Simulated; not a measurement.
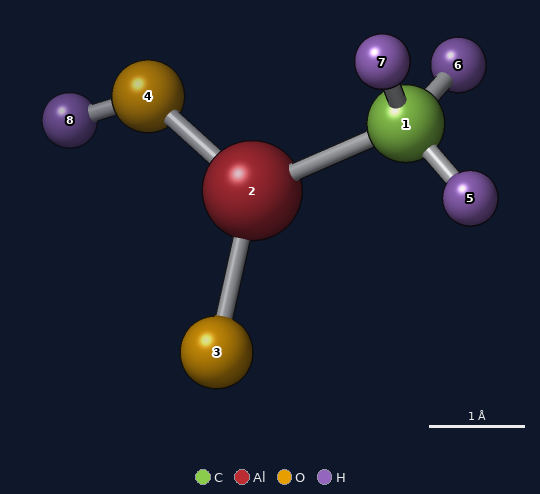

*The structure as given in the input (ball-and-stick view, seen at a tilt; atoms are numbered from 1 in the order of the input). Sticks mark near contacts.*

Bond lengths as drawn: Al–C 1.94 Å, Al–O 1.70 to 1.75 Å, C–H 1.10 Å and H–O 0.96 Å.

## CH4AlO2: single-point calculation

The run: single-point calculation of CH4AlO2, multiplicity 2. Method and program: B3LYP/def2-SVP, UKS.

The geometry was optimised with r2SCAN/def2-SVP.

## Input
```yaml
crystal:
  periodic: [false, false, false]
  atoms:
    - {symbol: C, position_ang: [-0.015018, 1.119746, -1.059186]}
    - {symbol: Al, position_ang: [-0.074936, -0.305375, 0.249182]}
    - {symbol: O, position_ang: [0.529783, -1.896520, -0.150866]}
    - {symbol: O, position_ang: [-0.704959, -0.068136, 1.810255]}
    - {symbol: H, position_ang: [0.270847, 0.771105, -2.063377]}
    - {symbol: H, position_ang: [-0.996805, 1.615928, -1.135963]}
    - {symbol: H, position_ang: [0.712451, 1.890535, -0.753375]}
    - {symbol: H, position_ang: [-0.769682, -0.704984, 2.526009]}
basis:
  gaussian:
    orbitals: def2-SVP
magnetization:
  spin_polarized: true
  initial_magnetization: 1
hamiltonian:
  xc: {name: B3LYP}
```

Launch command:
```bash
dft run job.yaml --threads 1 --pin off --max-ram 3480MiB --events-out events.jsonl --progress --plain --runs-dir runs
```

## What the program printed
```
Functional definition: B3LYP
  name "B3LYP"
  parameter a0 = 0.2
  parameter ax = 0.72
  parameter ac = 0.81
  exchange = (1 - a0 - ax)*slater_x + ax*b88_x + a0*exact_x
  correlation = (1 - ac)*vwn_rpa_c + ac*lyp_c
770 factors; integrals over basis functions are off by at most 1.1e-3 eV
mean field evaluation 1: about -11777.0261 eV, gradient 5.3e1 eV
mean field evaluation 2: about -11759.6395 eV, gradient 8.3e1 eV
mean field evaluation 4: about -11788.2055 eV, gradient 3.6e0 eV
mean field evaluation 8: about -11788.3657 eV, gradient 4.0e-1 eV
mean field evaluation 16: about -11788.3666 eV, gradient 4.0e-3 eV
mean field evaluation 32: about -11788.3666 eV, gradient 2.4e-5 eV
mean field -11788.36663161 eV, -433.2144832696 hartree, gradient 1.0e-5 eV, S^2 0.752977; 4 other end points of the search recorded, 0 dependent functions left out
reference -11788.36686198 eV, -433.2144917357 hartree; 20, 19 occupied and 60, 61 virtual orbitals, 770 factors
Total energy: -11788.36686198 eV, -433.2144917357 hartree
```

## Results in brief

| quantity | value |
| --- | --- |
| outcome | converged |
| total energy | −433.214492 hartree |
| basis functions | 80 |
| ⟨S²⟩ | 0.753 |
| SCF solution under orbital rotations | stable |
| hardware | 1 thread of Intel Xeon @ 2.50GHz (Skylake/Cascade Lake), 12 GiB of memory available, shared host |
| wall time | 11 s |
| peak memory | 0.2 GiB |
